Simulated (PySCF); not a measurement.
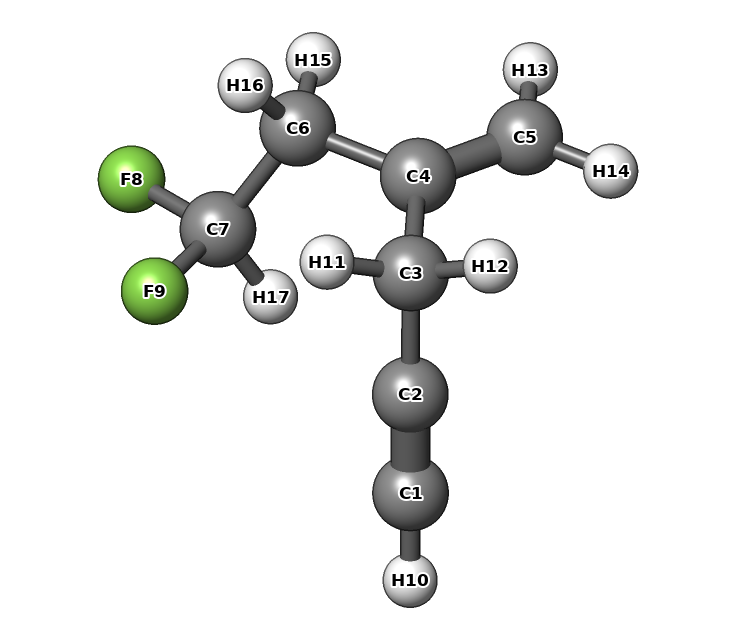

The thickness of each stick grows with its Mayer bond order. The computed structure is the end point of a GFN2-xTB optimisation. No frequency run is at hand to confirm it as a minimum. Method: PBE0/pcSseg-1 (PySCF 2.14.0).

List the Mayer bond orders of C1–C2, C2–C3, C3–C4, C4–C5, C4–C6, C6–C7, C7–F8, C7–F9 (bonds between heavy atoms, one of each equivalent set).

```csv
bond,Mayer order,length (Å)
C1–C2,2.58,1.196
C2–C3,1.02,1.452
C3–C4,1.02,1.510
C4–C5,1.99,1.323
C4–C6,1.02,1.504
C6–C7,1.00,1.525
C7–F8,0.94,1.359
C7–F9,0.94,1.355
```

Run time: the PBE0/pcSseg-1 NMR shielding run behind this (17 atoms in its input) took 60 s of wall time on one thread of Arm Neoverse N1, with a peak memory of 0.85 GiB. The host was shared with other jobs.
